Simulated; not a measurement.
C₂H₆Cl₃NSn···HCl

```xyz
15

Sn   -0.8626   -0.6098    1.4283
Cl    2.5853   -1.3935    0.4308
Cl   -1.1116   -2.8756    1.3398
Cl    0.1200    0.1192    3.3540
Cl   -2.9492    0.3602    1.2599
H     1.4122   -0.6297    0.0400
N     0.2153    0.0438   -0.1985
C     0.4906    1.4794   -0.1810
C    -0.3202   -0.4166   -1.4786
H    -0.4107    2.0773   -0.3503
H     0.9383    1.7608    0.7736
H     1.2134    1.7029   -0.9707
H    -0.4601   -1.4986   -1.4565
H    -1.2692    0.0676   -1.7302
H     0.4086   -0.1877   -2.2608
```

A transition-state structure; geometry: PBE0-D4/def2-TZVP; core potentials replace the inner electrons of Sn.

The calculation used RKS PBE0-D4/def2-TZVPP.

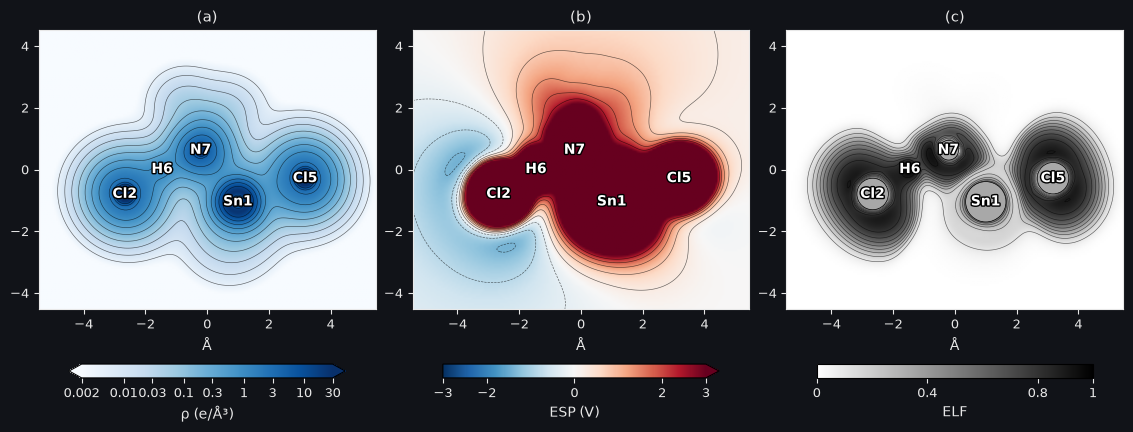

Figure 1. (a) electron density; (b) electrostatic potential; (c) electron localisation function on the plane of atoms Cl5, Sn1 and N7. Grey discs cover the atomic cores in the ELF map.

### Describe what can be read from this map.

The section cuts through Sn, Cl, H and N sites. N7···H6 (1.39 Å): the density falls to about 0.85 e/Å³ on the way; the ELF peaks at about 0.95 between the atoms. Sn–N (2.06 Å): the density is about 0.78 e/Å³ at the midpoint; the ELF peaks at about 0.90 in the valence shell of N, 0.6 Å from its nucleus, and drops to about 0.20 between the two atoms. Sn–Cl (2.31 Å): ρ at the midpoint is about 0.64 e/Å³; the ELF peaks at about 0.80 in the valence shell of Cl, 0.9 Å from its nucleus, and drops to about 0.20 between the two atoms. Cl–H (1.45 Å): ρ is about 1.6 e/Å³ halfway; the ELF climbs to about 0.95 towards the hydrogen, as it does in any bond to H. The ELF also peaks beside Cl2 and Cl5, away from the bonds: lone-pair regions. Outside the dense part of the complex the potential is most negative (−1.4 V) near Cl2.

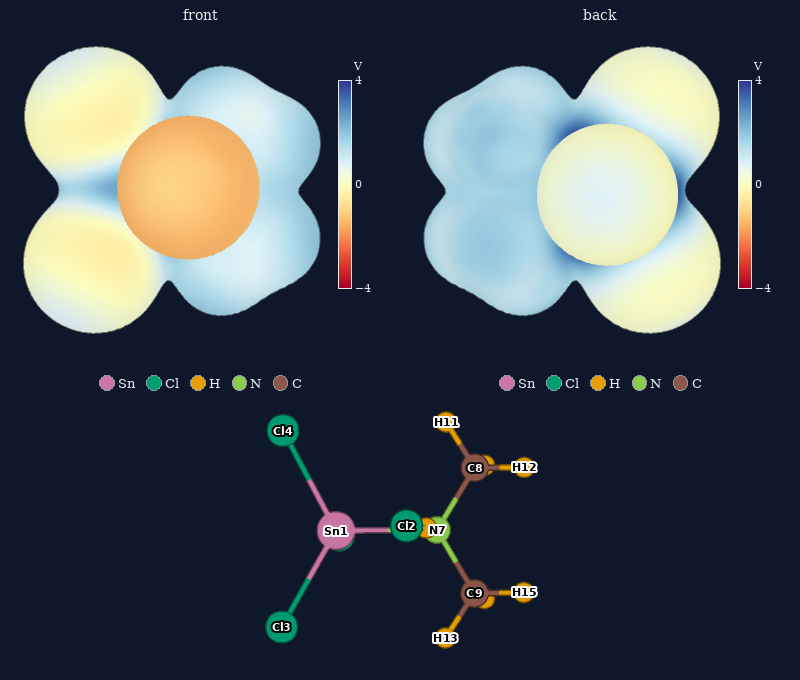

Figure 2. The electrostatic potential painted on the density surface at 0.004 e/bohr³, seen from the front and from behind; the colour scale runs from red (negative) to blue (positive). The bare structure is drawn below in the same view.

### Which sites attract a positive test charge, and which a negative one?

A positive charge is drawn to the negative regions and a negative charge to the positive ones. The most negative region (about −1.5 V) lies over Cl2, the most positive (about +3.4 V) over Sn1. Cl3 shows a σ-hole: about +0.8 V at the tip opposite its bond, against about 0.0 V on its flanks. Cl4 shows a σ-hole: about +0.8 V at the tip opposite its bond, against about +0.1 V on its flanks. Cl5 shows a σ-hole: about +0.8 V at the tip opposite its bond, against about +0.2 V on its flanks.

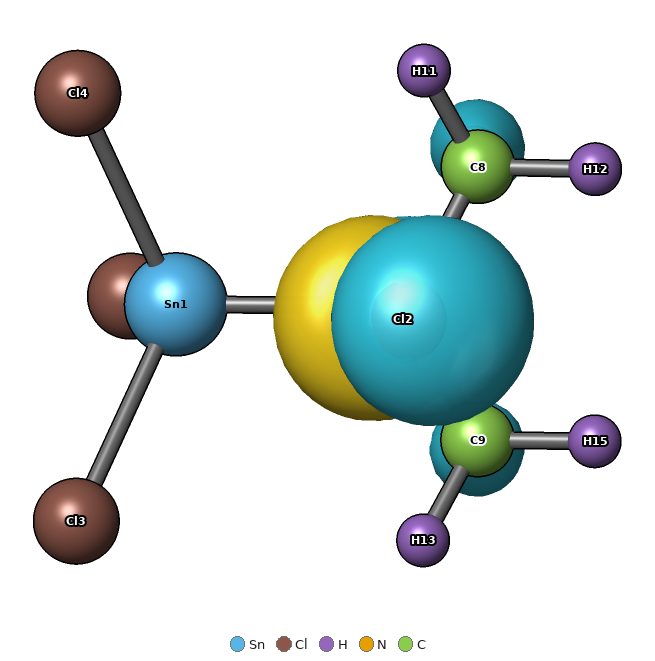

Figure 3. One frontier orbital at ±0.15 Å⁻³ᐟ² (yellow and cyan are the two phases), seen across its widest extent.

### Which orbital is it: HOMO or LUMO?

The HOMO, at −7.80 eV. Its weight (Hirshfeld) is mainly on Cl2 (about 45 %) and N7 (about 25 %); largely a combination of lone pairs on Cl2 and N7.

The PBE0-D4/def2-TZVPP run behind this (15 atoms in its input) needed 4.5 s on one NVIDIA H100 GPU, with 4 threads of AMD EPYC 7R13. Launch command: `dft run in.yaml --threads 4 --pin off --events-out ev --progress --plain --max-ram 66560MiB --backend cuda --devices 0, --max-vram 37GiB`. The host and GPU were shared with other jobs. The program was a development build.
